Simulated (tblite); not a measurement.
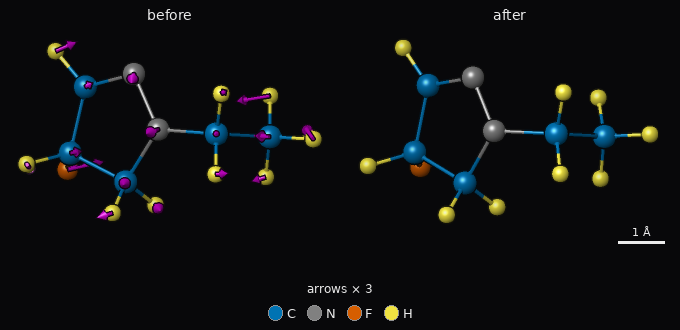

The structure of C5H9FN2 before (left) and after (right) a relaxation, at one scale. The purple arrows give the displacements, magnified 3 times.

The picture is a ball-and-stick view, seen at a tilt.

These are results of tblite, GFN2-xTB geometry optimisation, gas phase, not measurements. 

> Summarise the run.

After 62 geometry steps the energy has fallen by 0.218 eV. The largest move after the best rigid fit is that of the F atom, 0.29 Å. By element the largest moves are F 0.29 Å, H 0.29 Å, N 0.23 Å, C 0.16 Å. Among the contacts that change: N–N 1.370 → 1.334 Å, C–N 1.304 → 1.274 Å, C–H 1.100 → 1.070 Å, C–F 1.369 → 1.388 Å. Bond angles that change, for instance: N–N–C 105.7° → 111.4°, C–C–H 120.5° → 124.8°, C–C–N 116.7° → 112.7°.
